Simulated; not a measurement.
# CsB2P3: one candidate of a structure search, part 3 of 3

The task: take a trial cell of CsB2P3 to zero force and stress.

DFT PBE, scalar-relativistic, plane waves, PAW.

### Step 4. Coarse relaxation, continued

The end of the coarse run is made exact in the group found at a tolerance of 0.06 Å and reduced to its primitive cell.

File input.yaml:

```yaml
crystal:
  lattice:
    - [4.0588399754, 0.0, 0.0]
    - [-2.0294199877, 3.5150585286, 0.0]
    - [0.0, 0.0, 7.2895680896]
  atoms:
    - { symbol: Cs, position: [0.0, 0.0, 0.5] }
    - { symbol: B, position: [0.6666666667, 0.3333333333, 0.1189599999] }
    - { symbol: B, position: [0.3333333333, 0.6666666667, 0.8810400001] }
    - { symbol: P, position: [0.0, 0.0, 0.0] }
    - { symbol: P, position: [0.3333333333, 0.6666666667, 0.1485368657] }
    - { symbol: P, position: [0.6666666667, 0.3333333333, 0.8514631343] }
basis:
  ecutwfc: 420
kpoints:
  mp_grid: { grid: [6, 6, 4] }
hamiltonian:
  xc: pbe
scf:
  occupations: { method: gaussian, width: 0.1 }
  lower_state_search: "off"
output:
  forces: true
  stress: true
  eigenvalues: true
relax:
  adjacent_minimum: "off"
  f_tol: 0.04
  max_steps: 70
  cell: { stress_tol: 0.4 }
```

The run is started by

```console
$ dft run input.yaml --threads 1 --pin off --max-ram 2048MiB --backend cpu --events-out ev --progress --plain --runs-dir out
```

Log, cut to the lines that bear on the results:

```text
[...]
relax step   2: F+E_penalty+E_count = -8246.17360059 eV  Δ(F+E_penalty+E_count) = -1.499e-9 eV  max|allowed force component| = 1.715e-2 eV/Å  Δτ_max = 0.0000 Å  P = -0.003 GPa  Ω = 104.001 Å³  stress off target by 6.06e-2 GPa  SCF on the basis re-selected at this cell (its energy is not [...]
SCF converged after 3 iterations
Free energy (F): -8246.173601 eV
[...]
E sigma→0 (E₀):  -8246.166395 eV
[...]
    - [-2.0294199877022496, 3.515058528596103, 0.0]
    - [0.0, 0.0, 7.2895680896]
  atoms:
    - { symbol: Cs, position: [0.0, 0.0, 0.5] }
    - { symbol: B, position: [0.6666666666666666, 0.3333333333333333, 0.11895999990000002] }
    - { symbol: B, position: [0.3333333333333333, 0.6666666666666666, 0.8810400001] }
    - { symbol: P, position: [0.0, 0.0, 0.0] }
    - { symbol: P, position: [0.3333333333333333, 0.6666666666666666, 0.1485368657] }
    - { symbol: P, position: [0.6666666666666666, 0.3333333333333333, 0.8514631343] }
```

Run time: 8.1 s. Hardware: 1 thread of Intel Xeon at 2.80GHz (Skylake/Cascade Lake), shared host; peak memory 0.45 GiB.

### Step 5. Final relaxation

The end of the coarse run is made exact in the group found at a tolerance of 0.06 Å and reduced to its primitive cell.

input.yaml: that of step 4 with these lines changed.

```diff
@@ -15,3 +15,3 @@
 kpoints:
-  mp_grid: { grid: [6, 6, 4] }
+  mp_grid: { grid: [12, 12, 6] }
 hamiltonian:
@@ -20,3 +20,2 @@
   occupations: { method: gaussian, width: 0.1 }
-  lower_state_search: "off"
 output:
@@ -25,6 +24,10 @@
   eigenvalues: true
+  write_density: true
+  write_potential: true
+  elf: true
+  volumetric_format: npy
 relax:
   adjacent_minimum: "off"
-  f_tol: 0.04
-  max_steps: 70
-  cell: { stress_tol: 0.4 }
+  f_tol: 0.01
+  max_steps: 80
+  cell: { stress_tol: 0.05 }
```

The run is started by

```console
$ dft run input.yaml --threads 1 --pin off --max-ram 2048MiB --backend cpu --events-out ev --progress --plain --runs-dir out
```

Log:

```text
Warning: RAYON_NUM_THREADS=1 ignored (pool sized by the plan → 1); use --threads N
Engine: dft, x86_64-unknown-linux-gnu
Pseudopotentials: kind: paw
Pseudopotential: Cs, paw, valence charge 9, recommended cutoff 420 eV (normal), Cs.paw
Pseudopotential: B, paw, valence charge 3, recommended cutoff 420 eV (normal), B.paw
Pseudopotential: P, paw, valence charge 5, recommended cutoff 420 eV (normal), P.paw
Functional definition: PBE
  parameter kappa = 0.804
  parameter beta = 0.06672455060314922
  exchange = pbe_x(kappa = kappa, mu = beta*pi^2/3)
  correlation = pbe_c(beta = beta)
Crystal: 6 atoms, lattice volume = 104.001 Å³
Basis set: ecut = 420 eV, 2017 PW (Γ), exchange–correlation on 60×60×100 points (8 copies of the dense FFT grid, shifted against one another)
Bands: 21, of which v1, the nominal top of the filled ones, is band 15 counted from 1 (14 counted from 0)
Symmetry: 12 space group operations
Space group: P-3m1 (ITA 164), of the structure as read, at distance tolerance 4.7e-5 Å
k-points: 100 of 864
Non-local potential: Cs, projectors of the file, l = 0: 3, l = 1: 2, l = 2: 2, l = 3: 2
Non-local potential: B, projectors of the file, l = 0: 2, l = 1: 2, l = 2: 1
Non-local potential: P, projectors of the file, l = 0: 2, l = 1: 2, l = 2: 2
PAW form: soft (Blöchl's): semilocal exchange-correlation on the pseudo side does not see the compensation charge
PAW one-centre angular grid: Cs, 194 points (default); XC on 64 Gauss nodes
PAW one-centre angular grid: B, 110 points (default); XC on 64 Gauss nodes
PAW one-centre angular grid: P, 110 points (default); XC on 64 Gauss nodes
Initial density: superposition of atomic densities (neutral atoms: chi_scale 0, normalization atom), corrected by the library's trained network
Initial wavefunctions: pseudopotential atomic-orbital guess
Functional: x = pbe(κ = 0.804, μ = 0.2195149727645171), c = pbe(β = 0.06672455060314922)
SCF iter   1: F=—  HF=-8246.195731 eV  |F-HF|=—  |Δ(HF+E_count)|=         —  Δρ=6.05e-3  dr2=4.97e-2  ethr=1.77e-3  ⟨swp⟩=6.4  Hψ=12329  notcnv=0
preconditioner: auto → Kerker (q_TF=auto, 2.218 Å⁻¹)  [metal: Δε(μ)=0.063 eV  Ē_g=9.395 eV  σ=0.100 eV  W_gap=0.33  n_scr=22 (ndim 8)  ℏωp=19.3 eV  f_vac=0.000  D(μ)=1.24/eV (n_scr^D=2)]
SCF iter   2: F=—  HF=-8246.187296 eV  |F-HF|=—  |Δ(HF+E_count)|=   8.44e-3  Δρ=3.18e-3  dr2=1.32e-2  ethr=1.66e-4  ⟨swp⟩=1.1  Hψ=2907  notcnv=0  defer=1
SCF iter   3: F=—  HF=-8246.185040 eV  |F-HF|=—  |Δ(HF+E_count)|=   2.26e-3  Δρ=4.69e-4  dr2=2.76e-4  ethr=4.40e-5  ⟨swp⟩=2.3  Hψ=2798  notcnv=0  defer=1
SCF iter   4: F=—  HF=-8246.185075 eV  |F-HF|=—  |Δ(HF+E_count)|=   3.42e-5  Δρ=1.60e-4  dr2=3.55e-5  ethr=9.19e-7  ⟨swp⟩=2.3  Hψ=3338  notcnv=0  defer=1
SCF iter   5: F=—  HF=-8246.185084 eV  |F-HF|=—  |Δ(HF+E_count)|=   9.17e-6  Δρ=3.61e-5  dr2=2.64e-6  ethr=1.18e-7  ⟨swp⟩=2.8  Hψ=3535  notcnv=0  defer=1
SCF iter   6: F=—  HF=-8246.185085 eV  |F-HF|=—  |Δ(HF+E_count)|=   8.10e-7  Δρ=1.18e-5  dr2=3.00e-7  ethr=8.81e-9  ⟨swp⟩=2.2  Hψ=3162  notcnv=0  defer=1
SCF iter   7: F=-8246.185085 eV  HF=-8246.185085 eV  |F-HF|=2.53e-9  |Δ(HF+E_count)|=   9.48e-8  Δρ=2.58e-6  dr2=2.11e-8  ethr=3.33e-10  ⟨swp⟩=13.3  Hψ=16071  notcnv=0
SCF 1 converged in 7 iterations: F = -8246.185085 eV  dr2 = 2.11e-8
relax step   1: F+E_penalty+E_count = -8246.18508472 eV  Δ(F+E_penalty+E_count) = +0.000e0 eV  max|allowed force component| = 2.082e-1 eV/Å  Δτ_max = 0.0000 Å  P = -0.091 GPa  Ω = 104.001 Å³  (7 SCF iters, dr2 threshold 1.00e-7 eV, accepted)
Crystal: 6 atoms, lattice volume = 103.560 Å³
Initial density: handed on by an earlier stage of this run
Initial wavefunctions: those handed on with the density
iter 1 solved again at ethr=3.26e-6 eV; its pass at ethr=3.10e-3 eV (dr2=9.78e-4 eV) is discarded
SCF iter   1: F=—  HF=-8246.188725 eV  |F-HF|=—  |Δ(HF+E_count)|=         —  Δρ=1.05e-3  dr2=8.77e-4  ethr=3.26e-6  ⟨swp⟩=2.2  Hψ=12658  notcnv=0
preconditioner: auto → Kerker (q_TF=auto, 2.219 Å⁻¹)  [metal: Δε(μ)=0.072 eV  Ē_g=9.398 eV  σ=0.100 eV  W_gap=0.36  n_scr=22 (ndim 8)  ℏωp=19.3 eV  f_vac=0.000  D(μ)=1.28/eV (n_scr^D=2)]
SCF iter   2: F=—  HF=-8246.188583 eV  |F-HF|=—  |Δ(HF+E_count)|=   1.42e-4  Δρ=5.80e-4  dr2=2.75e-4  ethr=2.92e-6  ⟨swp⟩=1.0  Hψ=2100  notcnv=0
SCF iter   3: F=—  HF=-8246.188517 eV  |F-HF|=—  |Δ(HF+E_count)|=   6.62e-5  Δρ=9.02e-5  dr2=1.48e-5  ethr=9.15e-7  ⟨swp⟩=2.0  Hψ=3397  notcnv=0
SCF iter   4: F=—  HF=-8246.188516 eV  |F-HF|=—  |Δ(HF+E_count)|=   1.06e-6  Δρ=3.59e-5  dr2=1.87e-6  ethr=4.92e-8  ⟨swp⟩=2.8  Hψ=3529  notcnv=0
SCF iter   5: F=-8246.188517 eV  HF=-8246.188517 eV  |F-HF|=2.28e-8  |Δ(HF+E_count)|=   7.90e-7  Δρ=6.87e-6  dr2=5.41e-8  ethr=2.00e-9  ⟨swp⟩=11.2  Hψ=16819  notcnv=0
SCF 2 converged in 5 iterations: F = -8246.188517 eV  dr2 = 5.41e-8
relax step   2: F+E_penalty+E_count = -8246.18851663 eV  Δ(F+E_penalty+E_count) = -3.432e-3 eV  max|allowed force component| = 7.683e-2 eV/Å  Δτ_max = 0.0142 Å  P = +0.074 GPa  Ω = 103.560 Å³  energy of the carried Pulay correction = +1.424e-4 eV  (5 SCF iters, dr2 threshold 6.00e-7 eV, accepted)
Crystal: 6 atoms, lattice volume = 103.554 Å³
iter 1 solved again at ethr=3.47e-7 eV; its pass at ethr=3.10e-3 eV (dr2=1.04e-4 eV) is discarded
SCF iter   1: F=—  HF=-8246.189010 eV  |F-HF|=—  |Δ(HF+E_count)|=         —  Δρ=2.88e-4  dr2=1.15e-4  ethr=3.47e-7  ⟨swp⟩=2.5  Hψ=11903  notcnv=0
preconditioner: auto → Kerker (q_TF=auto, 2.219 Å⁻¹)  [metal: Δε(μ)=0.070 eV  Ē_g=9.397 eV  σ=0.100 eV  W_gap=0.34  n_scr=22 (ndim 8)  ℏωp=19.3 eV  f_vac=0.000  D(μ)=1.33/eV (n_scr^D=2)]
SCF iter   2: F=—  HF=-8246.188981 eV  |F-HF|=—  |Δ(HF+E_count)|=   2.96e-5  Δρ=1.57e-4  dr2=3.67e-5  ethr=3.47e-7  ⟨swp⟩=1.0  Hψ=2100  notcnv=0
SCF iter   3: F=—  HF=-8246.188971 eV  |F-HF|=—  |Δ(HF+E_count)|=   9.92e-6  Δρ=1.77e-5  dr2=1.03e-6  ethr=1.22e-7  ⟨swp⟩=2.4  Hψ=3155  notcnv=0
SCF iter   4: F=-8246.188971 eV  HF=-8246.188971 eV  |F-HF|=2.06e-7  |Δ(HF+E_count)|=   4.55e-8  Δρ=7.71e-6  dr2=3.34e-7  ethr=1.23e-9  ⟨swp⟩=10.7  Hψ=16043  notcnv=0
SCF 3 converged in 4 iterations: F = -8246.188971 eV  dr2 = 3.34e-7
relax step   3: F+E_penalty+E_count = -8246.18897068 eV  Δ(F+E_penalty+E_count) = -4.540e-4 eV  max|allowed force component| = 3.534e-2 eV/Å  Δτ_max = 0.0037 Å  P = +0.016 GPa  Ω = 103.554 Å³  energy of the carried Pulay correction = +1.446e-4 eV  (4 SCF iters, dr2 threshold 3.69e-7 eV, accepted)
Crystal: 6 atoms, lattice volume = 103.477 Å³
iter 1 solved again at ethr=3.25e-7 eV; its pass at ethr=3.10e-3 eV (dr2=9.75e-5 eV) is discarded
SCF iter   1: F=—  HF=-8246.189156 eV  |F-HF|=—  |Δ(HF+E_count)|=         —  Δρ=2.40e-4  dr2=1.07e-4  ethr=3.25e-7  ⟨swp⟩=2.4  Hψ=11350  notcnv=0
preconditioner: auto → Kerker (q_TF=auto, 2.220 Å⁻¹)  [metal: Δε(μ)=0.007 eV  Ē_g=9.397 eV  σ=0.100 eV  W_gap=0.04  n_scr=22 (ndim 8)  ℏωp=19.3 eV  f_vac=0.000  D(μ)=1.35/eV (n_scr^D=2)]
SCF iter   2: F=—  HF=-8246.189138 eV  |F-HF|=—  |Δ(HF+E_count)|=   1.79e-5  Δρ=1.33e-4  dr2=3.91e-5  ethr=3.25e-7  ⟨swp⟩=1.0  Hψ=2100  notcnv=0
SCF iter   3: F=—  HF=-8246.189123 eV  |F-HF|=—  |Δ(HF+E_count)|=   1.53e-5  Δρ=2.12e-5  dr2=2.14e-6  ethr=1.30e-7  ⟨swp⟩=2.2  Hψ=2955  notcnv=0
SCF iter   4: F=—  HF=-8246.189123 eV  |F-HF|=—  |Δ(HF+E_count)|=   2.92e-7  Δρ=9.03e-6  dr2=5.36e-7  ethr=7.13e-9  ⟨swp⟩=2.1  Hψ=3048  notcnv=0
SCF iter   5: F=-8246.189123 eV  HF=-8246.189123 eV  |F-HF|=1.24e-8  |Δ(HF+E_count)|=   9.93e-8  Δρ=3.55e-6  dr2=2.85e-8  ethr=2.60e-10  ⟨swp⟩=7.6  Hψ=14931  notcnv=0
SCF 4 converged in 5 iterations: F = -8246.189123 eV  dr2 = 2.85e-8
relax step   4: F+E_penalty+E_count = -8246.18912251 eV  Δ(F+E_penalty+E_count) = -1.518e-4 eV  max|allowed force component| = 4.033e-4 eV/Å  Δτ_max = 0.0033 Å  P = -0.006 GPa  Ω = 103.477 Å³  energy of the carried Pulay correction = +1.695e-4 eV  (5 SCF iters, dr2 threshold 7.81e-8 eV, accepted)
Initial wavefunctions: pseudopotential atomic-orbital guess (no wavefunctions were taken with the density)
iter 1 solved again at ethr=4.35e-7 eV; its pass at ethr=3.10e-3 eV (dr2=1.31e-4 eV) is discarded
SCF iter   1: F=—  HF=-8246.188981 eV  |F-HF|=—  |Δ(HF+E_count)|=         —  Δρ=7.90e-6  dr2=3.50e-8  ethr=4.35e-7  ⟨swp⟩=3.1  Hψ=17867  notcnv=0
eigensolver tolerance schedule: the retry pair's looser diagonalisation over-reported the residual by 3728.84 of it (diagonalisation noise at 1.10 of the residual, at the tolerance the schedule requests for it); recorded, not acted on — ethr = c·dr2/N_el stays at c = 1.0e-1
preconditioner: auto → Kerker (q_TF=auto, 2.220 Å⁻¹)  [metal: Δε(μ)=0.069 eV  Ē_g=9.400 eV  σ=0.100 eV  W_gap=0.34  n_scr=22 (ndim 8)  ℏωp=19.3 eV  f_vac=0.000  D(μ)=1.34/eV (n_scr^D=2)]
SCF iter   2: F=—  HF=-8246.188976 eV  |F-HF|=—  |Δ(HF+E_count)|=   5.43e-6  Δρ=4.45e-6  dr2=1.81e-8  ethr=1.17e-10  ⟨swp⟩=3.0  Hψ=4324  notcnv=0
SCF iter   3: F=—  HF=-8246.188976 eV  |F-HF|=—  |Δ(HF+E_count)|=   1.23e-8  Δρ=1.08e-6  dr2=3.40e-9  ethr=6.03e-11  ⟨swp⟩=3.0  Hψ=3643  notcnv=0
SCF iter   4: F=—  HF=-8246.188976 eV  |F-HF|=—  |Δ(HF+E_count)|=  4.77e-10  Δρ=7.32e-7  dr2=8.60e-10  ethr=1.13e-11  ⟨swp⟩=2.0  Hψ=2740  notcnv=0
SCF iter   5: F=-8246.188976 eV  HF=-8246.188976 eV  |F-HF|=1.27e-11  |Δ(HF+E_count)|=  1.67e-10  Δρ=1.28e-7  dr2=3.18e-11  ethr=1.00e-12  ⟨swp⟩=5.9  Hψ=13106  notcnv=0
SCF 5 converged in 5 iterations: F = -8246.188976 eV  dr2 = 3.18e-11
relax step   5: F+E_penalty+E_count = -8246.18897582 eV  Δ(F+E_penalty+E_count) = +1.467e-4 eV  max|allowed force component| = 4.268e-4 eV/Å  Δτ_max = 0.0000 Å  P = -0.008 GPa  Ω = 103.477 Å³  stress off target by 1.26e-2 GPa  SCF on the basis re-selected at this cell (its energy is not comparable with the rows above)  (5 SCF iters)
basis re-selected at this cell: Δ(F+E_penalty+E_count) = +1.467e-4 eV, ΔP = -0.002 GPa vs the last step (what re-selecting the basis moved, of the pressure what is left beyond the Pulay correction that the steps carried, after the strain that the cell walked since its last selection, with what the two solves' SCF thresholds leave and, on support functions, any second-order correction that the steps lacked; it is no measure of the basis error at this ecutwfc). This SCF's stress stands 1.26e-2 GPa from its target on what of the cell is left free (relax.cell.stress_tol is 5.00e-2 GPa) and its largest allowed force component is 4.27e-4 eV/Å (relax.f_tol is 1.00e-2 eV/Å): within both
SCF converged after 5 iterations
Free energy (F): -8246.188976 eV
Harris-Foulkes:  -8246.188976 eV  (|F-HF|=1.27e-11)
Internal energy: -8246.182255 eV  (E = F + TS)
E sigma→0 (E₀):  -8246.185616 eV
Entropy (-TS):   -0.006720 eV (-1.120 meV/atom)
Fermi energy:    9.473680 eV
--- Per-component energies (eV) ---
  E_band       = 41.602726
  E_kinetic    = 444.810518
  E_local      = -460.107341  (includes V_loc(G=0)·N_el)
  E_nonlocal   = 155.518856
  E_hartree    = 167.374414
  E_xc         = -422.955676
  E_vxc        = -385.413840  (∫ρ·V_xc dr)
  E_paw        = -6931.120391  (= ΣΔE_a)
  E_vpaw       = -47.954398  (= ΣTr[D̂ρ^β])
  E_aug_tail   = 0.000005  (compensation charges beyond the density's cutoff)
  E_ewald      = -1199.702641
  E_smearing   = -0.006720  (= −TS)
  E_closure    = 0.000000  (closes the sum)
  Σ components = -8246.188976   (vs F -8246.188976, Δ=0.00e0)
--- Forces (eV/Å), atoms counted from 1 ---
  atom   1  Cs    -0.00000000     0.00000000     0.00000000
  atom   2  B      0.00000000     0.00000000     0.00023201
  atom   3  B     -0.00000000    -0.00000000    -0.00023201
  atom   4  P     -0.00000000    -0.00000000     0.00000000
  atom   5  P      0.00000000     0.00000000    -0.00042680
  atom   6  P     -0.00000000     0.00000000     0.00042680
  max |Σ_I F_I| component: 3.70e-17 eV/Å
--- Stress (GPa, compression-positive) ---
       -0.012596       0.000000       0.000000
        0.000000      -0.012596      -0.000000
        0.000000      -0.000000       0.000372
  P = ⅓ Tr σ = -0.0083 GPa (-0.083 kbar)
--- Band table (eV; the first three rows and the last of 100) ---
  k-point 0: bands = ["-13.3356", "-6.7862", "-2.4579", "0.4460", "0.4460", "0.6097", "2.6843", "3.7524", "4.3690", "4.3690", "4.4123", "4.7995", "4.7995", "8.0796", "8.0796", "8.5326", "9.0730", "10.7462", "10.7694", "10.7694", "10.8749"]
  k-point 1: bands = ["-13.3352", "-6.7993", "-2.3404", "0.3399", "0.4469", "0.4469", "2.8004", "3.7036", "4.3716", "4.3716", "4.6050", "4.7900", "4.7900", "8.0605", "8.0605", "8.3475", "9.0688", "10.7594", "10.8551", "10.8551", "11.1154"]
  k-point 2: bands = ["-13.3346", "-6.8249", "-2.0467", "-0.1924", "0.4488", "0.4488", "2.9664", "3.6374", "4.3770", "4.3770", "4.7711", "4.7711", "4.9828", "8.0232", "8.0234", "8.0234", "9.0427", "10.8509", "11.0436", "11.0436", "11.3972"]
  k-point 99: bands = ["-13.1247", "-3.4426", "-3.4426", "-2.9849", "-0.7423", "-0.7423", "0.1774", "2.2017", "2.2017", "3.6481", "5.9488", "5.9488", "7.3973", "7.8303", "7.8303", "11.6224", "11.6224", "11.6630", "13.6215", "13.9792", "13.9792"]
--- Relaxed structure (4 steps of the walk, 4 accepted, 1 SCFs on fresh bases) ---
  F+E_penalty+E_count = -8246.18897582 eV   max|allowed force component| = 4.268e-4 eV/Å   (the final SCF, on the basis selected at the relaxed cell)
  cell:  # Å, volume = 103.4770 Å³
    - [4.045204558663169, 7.978811834491498e-33, -8.722501297737186e-19]
    - [-2.0226022793315845, 3.503249911306924, 2.1806253244341834e-19]
    - [-1.5665379149406427e-18, -4.522205434434023e-19, 7.301837211921963]
  atoms:
    - { symbol: Cs, position: [-9.62964972193618e-35, -1.0833355937178202e-34, 0.5000000000000001] }
    - { symbol: B, position: [0.6666666666666666, 0.33333333333333326, 0.11843186649164679] }
    - { symbol: B, position: [0.33333333333333326, 0.6666666666666665, 0.8815681335083534] }
    - { symbol: P, position: [2.9190662611558757e-35, -7.704961275214519e-35, 9.915559323122144e-20] }
    - { symbol: P, position: [0.33333333333333326, 0.6666666666666665, 0.15018295002271909] }
    - { symbol: P, position: [0.6666666666666666, 0.33333333333333326, 0.849817049977281] }
```

It took 71 s on 1 thread of Intel Xeon at 2.80GHz (Skylake/Cascade Lake), shared host; peak memory 0.57 GiB.

Relaxation path:

| step | energy from step 1 (eV/cell) | largest force component (eV/Å) | pressure (GPa) | volume (Å³) |
| --- | --- | --- | --- | --- |
| 1 | 0.0000 | 0.2082 | -0.09 | 104.00 |
| 2 | -0.0034 | 0.0768 | 0.07 | 103.56 |
| 3 | -0.0039 | 0.0353 | 0.02 | 103.55 |
| 4 | -0.0040 | 0.0004 | -0.01 | 103.48 |
| 5 | -0.0039 | 0.0004 | -0.01 | 103.48 |

Step 1 is the start. Step 5 repeats the geometry before it on a plane-wave basis chosen anew for that cell, so its energy need not be comparable with the rows above.

|  | before | after | change |
| --- | --- | --- | --- |
| a (Å) | 4.059 | 4.045 | -0.3 % |
| b (Å) | 4.059 | 4.045 | -0.3 % |
| c (Å) | 7.290 | 7.302 | +0.2 % |
| volume (Å³/atom) | 17.33 | 17.25 | -0.5 % |
| shortest distance (Å) | 1.950 | 1.961 | +0.6 % |
| space group (0.01 Å) | P-3m1 | P-3m1 | same |

Forces and stress were held to the start's 12 operations: a distortion of lower symmetry was not tested.

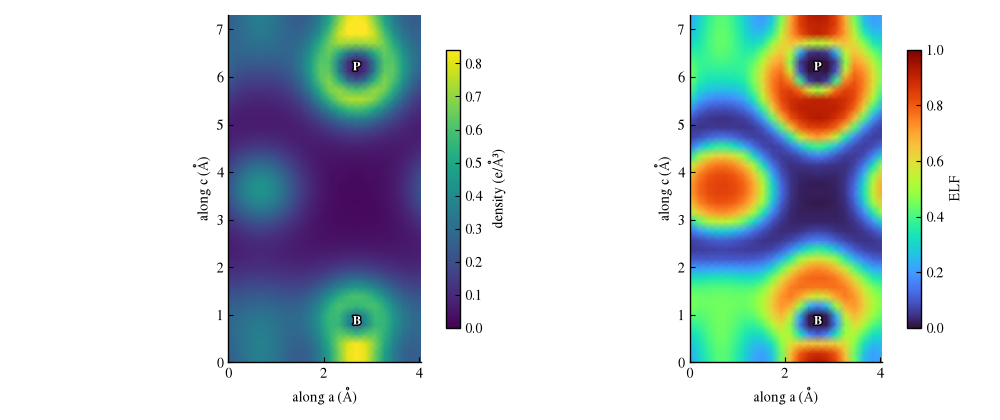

Density (left) and ELF (right) in a lattice plane of the grid's cell (edges 4.05 and 7.30 Å, at 0.333 of the third edge), which holds B and P. Only atoms in the plane are labelled; the density scale stops at 0.84 e/Å³. Both are smooth fields of the valence electrons: close to the nuclei they are not physical.

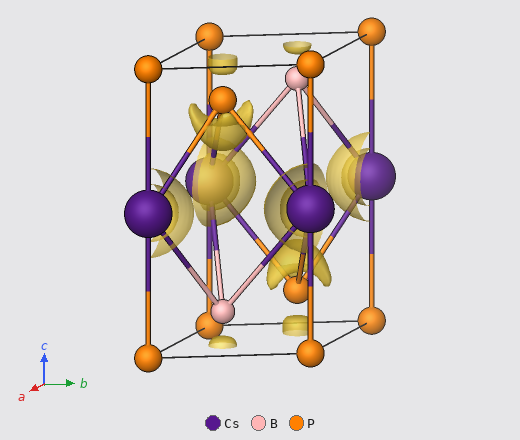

Surface of ELF = 0.85, drawn in one cell.

The highest ELF values outside the cores: 0.93 on the B–P line, 0.9 Å from B; 0.93 beside P, off the lines to its neighbours, 1.1 Å from P; 0.79 beside B, off the lines to its neighbours, 0.8 Å from B.

### Step 6. A run with other settings

File input.yaml:

```yaml
crystal:
  lattice:
    - [2.14062921, 0.0, 0.0]
    - [-1.07031461, 1.85383928, 0.0]
    - [0.0, 0.0, 3.86396431]
  atoms:
    - { symbol: Cs, position: [0.0, 0.0, 0.5] }
    - { symbol: B, position: [0.6666666667, 0.3333333333, 0.1184318665] }
    - { symbol: B, position: [0.3333333333, 0.6666666667, 0.8815681335] }
    - { symbol: P, position: [0.0, 0.0, 0.0] }
    - { symbol: P, position: [0.3333333333, 0.6666666667, 0.15018295] }
    - { symbol: P, position: [0.6666666667, 0.3333333333, 0.84981705] }
basis:
  ecutwfc: 420
kpoints:
  mp_grid: { grid: [12, 12, 6] }
hamiltonian:
  xc: pbe
scf:
  occupations: { method: gaussian, width: 0.1 }
  max_iter: 100
output:
  forces: true
  eigenvalues: true
  stress: true
```

The run is started by

```console
$ dft run input.yaml --threads 1 --pin off --max-ram 2048MiB --backend cpu --events-out ev --progress --plain --runs-dir out
```

Log, cut to the lines that bear on the results:

```text
Warning: RAYON_NUM_THREADS=1 ignored (pool sized by the plan → 1); use --threads N
[...]
Pseudopotentials: kind: paw
Pseudopotential: Cs, paw, valence charge 9, recommended cutoff 420 eV (normal), Cs.paw
Pseudopotential: B, paw, valence charge 3, recommended cutoff 420 eV (normal), B.paw
Pseudopotential: P, paw, valence charge 5, recommended cutoff 420 eV (normal), P.paw
Functional definition: PBE
[...]
Crystal: 6 atoms, lattice volume = 15.334 Å³
[...]
  atom   3  B     -0.00000000     0.00000000   -99.65015864
  atom   4  P     -0.00000000     0.00000000     0.00000000
  atom   5  P      0.00000000    -0.00000000   136.87589554
  atom   6  P     -0.00000000     0.00000000  -136.87589554
[...]
--- Stress (GPa, compression-positive) ---
     5781.175049      -0.000000       0.000000
       -0.000000    5781.175049      -0.000000
        0.000000      -0.000000    5431.423868
  P = ⅓ Tr σ = 5664.5913 GPa (56645.913 kbar)
--- Band table (eV; the first three rows and the last of 100) ---
[... band rows left out ...]
[...]
```

Wall time 14 s (1 thread of Intel Xeon at 2.80GHz (Skylake/Cascade Lake), shared host); peak memory 0.38 GiB.

### Step 7. Can this result be trusted?

The run converged and reported no error. It gives a pressure of 5665 GPa and a largest force of 136.9 eV/Å, far from the sound run.

A unit slip has squeezed all distances to about half. The shortest distance in the input is 1.04 Å, between atoms 2 (B) and 6 (P).

The cure: remove the wrong conversion.

```tsv
run	ending	energy change	pressure (GPa)	gap (eV)	force (eV/Å)	cycles	time
step 5	converged	0	0.0	0.00	0.00	-	71 s
altered	converged	+53.37 eV/atom	5664.6	0.00	136.88	13	14 s
```

Changing the structure moves the energy by +53.37 eV/atom, and the pressure goes from 0.0 to 5664.6 GPa and the largest force goes from 0.00 to 136.88 eV/Å.

### Step 8. Results

The summary covers parts 1 to 3. Changes of volume or cell count from the first structure of part 1.

| quantity | value |
| --- | --- |
| symmetry at the end (tolerance 0.05 Å) | space group P-3m1 (No. 164) |
| conventional cell | a = 4.045 Å, b = 4.045 Å, c = 7.302 Å, α = 90.00°, β = 90.00°, γ = 120.00° |
| volume | 17.25 Å³/atom |
| energy over the elements, black P | +0.57 eV/atom |
| gap on the mesh | none (metal) |

**Reading.** The space group P-3m1 (No. 164) is kept, and the volume per atom grows by 65.1 % from the first guess. With a positive formation energy it can't be a ground state. No finished test with a distortion of lower symmetry is shown, so the end may be a saddle point. Where forces pass 15 eV/Å atoms stand far too close, the PAW spheres overlap strongly and those numbers are rough.
